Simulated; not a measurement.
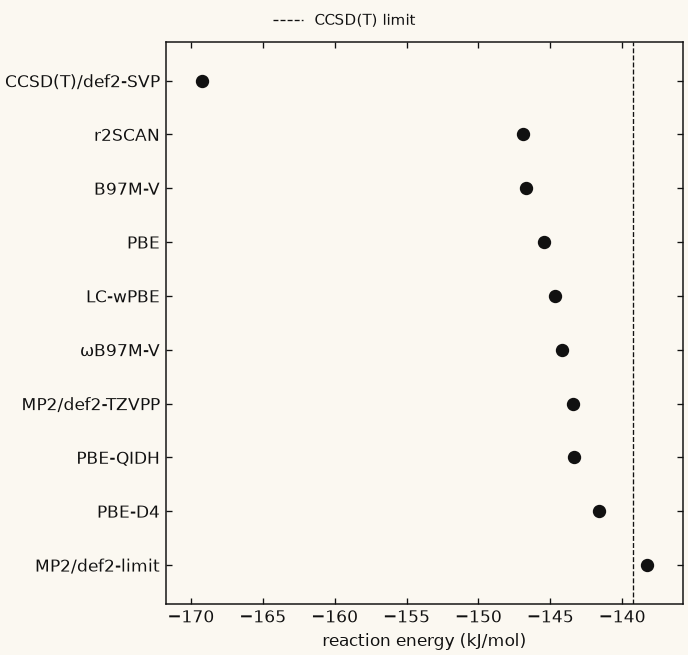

Electronic reaction energy of C₄H₁₁B (CCBCC) + H₂O (O) → C₂H₇BO (CCBO) + C₂H₆ (CC) (SMILES in brackets) at several levels (functionals in def2-TZVPP unless a basis is named), isolated molecules at PBE0-D4 triple-zeta geometries, minima by their frequencies, no zero-point or thermal terms. The line is frozen-core CCSD(T) at the basis limit (MP2 extrapolated from triple and quadruple zeta, plus CCSD(T) less MP2 in a smaller set). PBE-QIDH holds a correlation term that converges slowly with the basis, so part of the distance to the limit is basis error. No dispersion term is added to r2SCAN, PBE, LC-wPBE and PBE-QIDH. The distance of CCSD(T)/def2-SVP and MP2/def2-TZVPP to the limit includes basis error. The limit lies 5.2 kJ/mol from CCSD(T)/def2-TZVPP, so the line itself is uncertain by a part of that.

Question: Which level comes closest to the line (CCSD(T) limit), and which misses most?

Answer: Closest MP2/def2-limit (−138.2 kJ/mol), against −139.2 kJ/mol; farthest CCSD(T)/def2-SVP (−169.3 kJ/mol).

Question: What do zero-point energy and temperature add?

Answer: Zero-point change 11.1 kJ/mol; at 298.15 K and 1 bar the CCSD(T) limit plus thermal terms gives an enthalpy of reaction of −132.1 and a free energy of −131.8 kJ/mol (harmonic PBE0-D4 modes, ideal gas).

Note: one conformer of each flexible molecule.
